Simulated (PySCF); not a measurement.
# C4H11FSi2 (SMILES FC/C(=C\[SiH3])C[SiH3]): what the fields show

Input file:

```
{"job": {"kind": "uv", "xc": "wB97X-D", "basis": "def2-SVPD", "nstates": 8, "ntriplets": 3}, "charge": 0, "multiplicity": 1}
F      1.052329     0.132689     2.057572
C      0.129401    -0.683952     1.449925
C      0.020442    -0.436494    -0.027803
C      1.029445     0.034227    -0.756256
Si     2.764389     0.461965    -0.167636
C     -1.328236    -0.748150    -0.592712
Si    -2.481489     0.775792    -0.490125
H     -0.828123    -0.497656     1.949097
H      0.448171    -1.715789     1.650297
H      0.831302     0.178336    -1.811872
H      3.576231     0.603796    -1.384271
H      2.777288     1.723159     0.570257
H      3.321167    -0.627851     0.635506
H     -1.230327    -1.041783    -1.638060
H     -1.775564    -1.587595    -0.057766
H     -3.779932     0.397506    -1.050764
H     -1.886418     1.867878    -1.256475
H     -2.648835     1.170239     0.909430
```

Launched as:

```sh
OMP_NUM_THREADS=1 python probes_run.py task.json out
```

Geometry: GFN2-xTB.

All numbers below come from PySCF 2.14.0, wB97X-D/def2-SVPD, SCF density, gas phase.

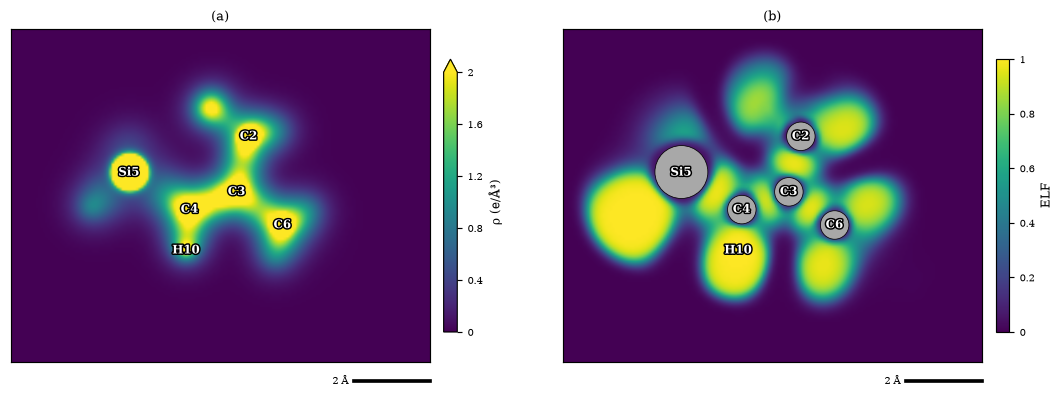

Figure 1. (a) total electron density; (b) electron localisation function on the plane of atoms C2, C3 and C4. Grey discs cover the atomic cores in the ELF map.

### What does the map show?

- Atoms in the plane: C, Si and H.
- C–C (1.33 Å): the density is about 2.3 e/Å³ at the midpoint; the ELF peaks at about 0.90 between the atoms: a short, multiple covalent bond.
- C–Si (1.88 Å): ρ is about 0.94 e/Å³ halfway; the ELF peaks at about 1 between the atoms, as expected for localised, covalent bonding.
- C–H (1.08 Å): ρ is about 2 e/Å³ halfway; the ELF climbs to about 1 towards the hydrogen, as it does in any bond to H; a covalent bond by its length.
- C–C (1.50 Å): the density is about 1.7 e/Å³ at the midpoint; the ELF peaks at about 0.95 between the atoms: a covalent bond.
- The ELF also peaks beside F1, away from the bonds: lone-pair regions.

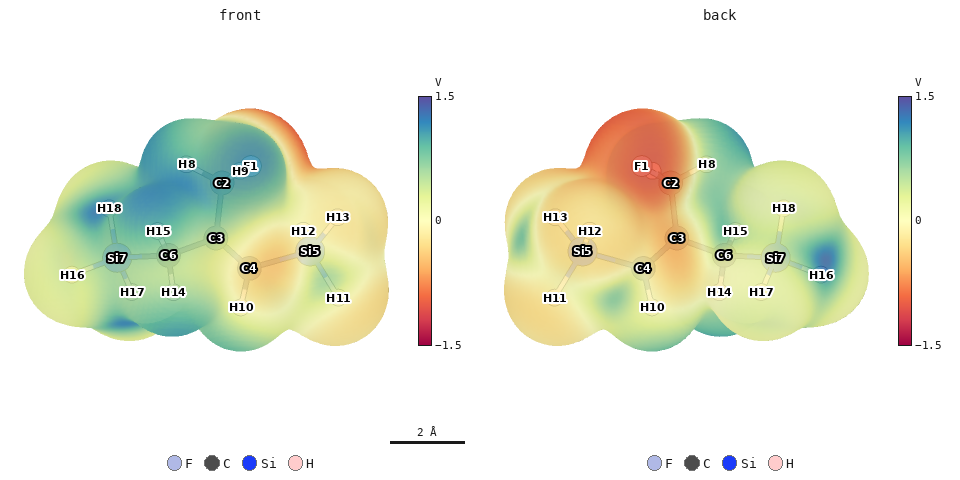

Figure 2. The molecular electrostatic potential painted on the density surface at 0.002 e/bohr³, seen from the front and from behind; the colour scale runs from red (negative) to blue (positive).

### Describe the electrostatic potential map.

The most negative region (about −1.0 V) lies over F1, the most positive (about +1.2 V) over C2, Si7 and H15.

### What dipole moment does the calculation give?

Its dipole moment is 2.64 D.

Run time: the TDDFT wB97X-D/def2-SVPD run behind this (18 atoms in its input) took 63 s of wall time on one thread of Intel Xeon Platinum 8488C, with a peak memory of 1.1 GiB. The host was shared with other jobs, which can slow a run.
